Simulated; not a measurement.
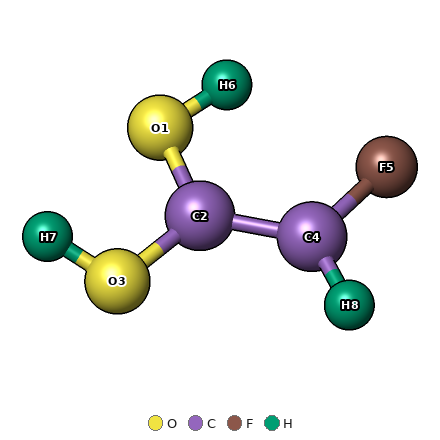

The system is C₂H₃FO₂ (SMILES OC(O)=CF) with the probe H; the picture shows it without the atoms that are moved over the map. The probe is moved over a plane parallel to the molecule's main plane, 1.96 Å above it. First axis: x of the probe's H atom. Second axis: y of the probe's H atom. Nothing is relaxed (molecule and probe rigid). Grid: 11 × 11 points. Points are written as (first, second). Energies: kJ/mol, counted from molecule and probe far apart, each relaxed in its own basis (no counterpoise correction). Level of theory: UKS PBE-D4/def2-SVP.

Range: x of the probe's H atom from −3.35 to 3.35 Å; y of the probe's H atom from −3.35 to 3.35 Å.

What landscape does the calculation give?

The lowest grid point is at (0.67 Å, −0.67 Å) [nearest 1 C at 1.94 Å], −2.8 kJ/mol from molecule and probe far apart, each relaxed in its own basis (no counterpoise correction). The highest grid point, (−0.67 Å, 0.67 Å) [nearest 1 O at 2.07 Å and 1 C at 2.08 Å], lies 22.5 kJ/mol above the lowest.

| y of the probe's H atom ↓, x of the probe's H atom → | −3.35 | −2.68 | −2.01 | −1.34 | −0.67 | 0.00 | 0.67 | 1.34 | 2.01 | 2.68 | 3.35 |
| --- | --- | --- | --- | --- | --- | --- | --- | --- | --- | --- | --- |
| 3.35 | −0.8 | −1.4 | −1.9 | −2.0 | −1.9 | −1.9 | −2.1 | −2.0 | −1.6 | −1.1 | −0.7 |
| 2.68 | −1.5 | −2.0 | −2.1 | −1.3 | −0.1 | −0.1 | −1.5 | −2.5 | −2.4 | −1.8 | −1.2 |
| 2.01 | −2.2 | −2.5 | −1.6 | 1.7 | 5.6 | 5.4 | 0.8 | −2.3 | −2.7 | −2.3 | −1.7 |
| 1.34 | −2.7 | −2.7 | −0.2 | 6.8 | 14.5 | 13.3 | 4.8 | −0.3 | −1.0 | −1.4 | −1.9 |
| 0.67 | −2.7 | −1.7 | 4.0 | 13.5 | 19.7 | 15.7 | 7.4 | 5.9 | 5.1 | 1.4 | −1.3 |
| 0.00 | −1.9 | 1.1 | 10.7 | 19.1 | 15.7 | 7.6 | 3.5 | 10.3 | 11.0 | 3.9 | −0.9 |
| −0.67 | −1.1 | 3.0 | 11.5 | 18.1 | 14.3 | 6.3 | −2.8 | 3.3 | 8.6 | 2.6 | −1.2 |
| −1.34 | −1.4 | 0.9 | 5.0 | 8.1 | 7.4 | 2.5 | −2.3 | 0.8 | 3.9 | 0.3 | −1.6 |
| −2.01 | −1.9 | −1.5 | −0.5 | 0.1 | 0.6 | 1.2 | 1.8 | 2.7 | 1.5 | −0.9 | −1.6 |
| −2.68 | −1.6 | −2.0 | −2.1 | −2.1 | −1.7 | −0.3 | 0.8 | 0.8 | −0.4 | −1.3 | −1.2 |
| −3.35 | −1.0 | −1.4 | −1.7 | −1.9 | −1.8 | −1.3 | −1.0 | −1.0 | −1.2 | −1.2 | −0.9 |

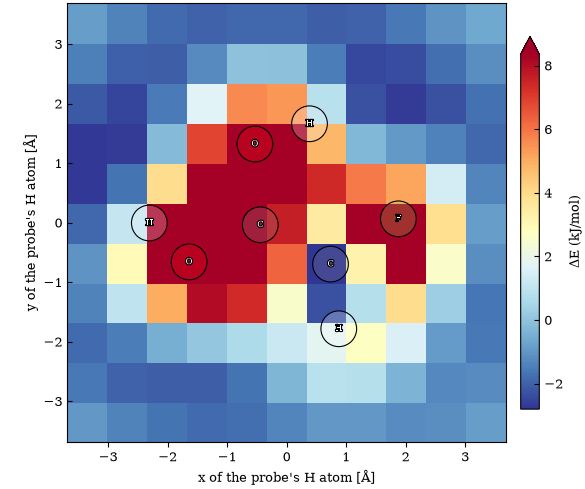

Drawn: one coloured cell a grid point, labelled circles for the molecule's atoms, projected on the plane, one colour for all values above the top of the scale.

Time for the 121 points that were run: 9 min on 1 thread of Intel(R) Xeon(R) Platinum 8488C (Sapphire Rapids), on a shared host.
